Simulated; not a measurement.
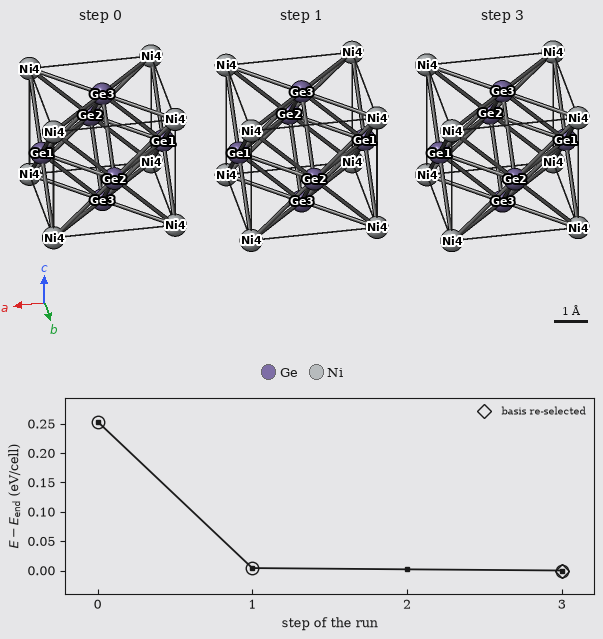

Frames of a relaxation of a crystal of NiGe3 (built on the Cu3Au (L1 type) (coarse preliminary run), marked on the history of the run. Style: ball-and-stick. Shown: the cell of the calculation, from a free direction.

Method: DFT PBEsol, scalar-relativistic, plane waves, PAW.

Input
```yaml
crystal:
  lattice:
    - [3.824562921, 0.0, 0.0]
    - [0.0, 3.824562921, 0.0]
    - [0.0, 0.0, 3.824562921]
  atoms:
    - { symbol: Ge, position: [0.0, 0.5, 0.5] }
    - { symbol: Ge, position: [0.5, 0.0, 0.5] }
    - { symbol: Ge, position: [0.5, 0.5, 0.0] }
    - { symbol: Ni, position: [0.0, 0.0, 0.0] }
basis:
  ecutwfc: 420
kpoints:
  mp_grid: { grid: [6, 6, 6] }
hamiltonian:
  xc: pbesol
scf:
  occupations: { method: gaussian, width: 0.1 }
output:
  forces: true
  stress: true
  eigenvalues: true
relax:
  adjacent_minimum: "off"
  f_tol: 0.05
  max_steps: 80
  cell: { stress_tol: 0.5 }
```

Command:
```bash
dft run input.yaml --threads 1 --pin off --max-ram 2560MiB --backend cpu --events-out ev --progress --plain --runs-dir out
```

Describe the path.

Over 2 accepted moves (3 points after the start) the energy falls by 0.254 eV per cell of the calculation. All forces vanish by symmetry, so only the cell relaxes. The pressure goes from 13.74 to 0.23 GPa. At 1 point the geometry stayed and the basis and grid were re-selected for the new cell (energy shift of 2.0 meV per cell of the calculation at most each time). The atoms keep their places relative to the cell (all moves are under 0.005 Å). The volume changes by +11.7 %, with a = b = c 3.825 → 3.968 Å (+3.8 %). Near-neighbour distances that change, for instance: Ge1–Ge2 2.704 → 2.806 Å, Ge1–Ni4 2.704 → 2.806 Å. The space group stays Pm-3m (No. 221). Energy changes below include the shifts from bases selected anew. From step 0 to 1: volume +10.7 %, energy −0.250 eV per cell of the calculation. From step 1 to 3: volume +0.9 %, energy −4.1 meV per cell of the calculation.

```tsv
step	E − E(0), meV/atom	pressure, GPa	volume, Å³/atom	note
0	0.00	13.74	13.986	
1	-62.39	1.10	15.476	
2	-62.93	0.18	15.620	
3	-63.43	0.23	15.620	same geometry, new basis
```

Limits of the set-up: an element that often carries a moment was run without spin polarisation.

Run time: a run of the PBEsol cell relaxation behind this (4 atoms in its input) took 10 s (wall time) on one thread of Arm Neoverse V2, with a peak memory of 0.35 GiB. The host was shared, so the time is rough. The program was a development build.
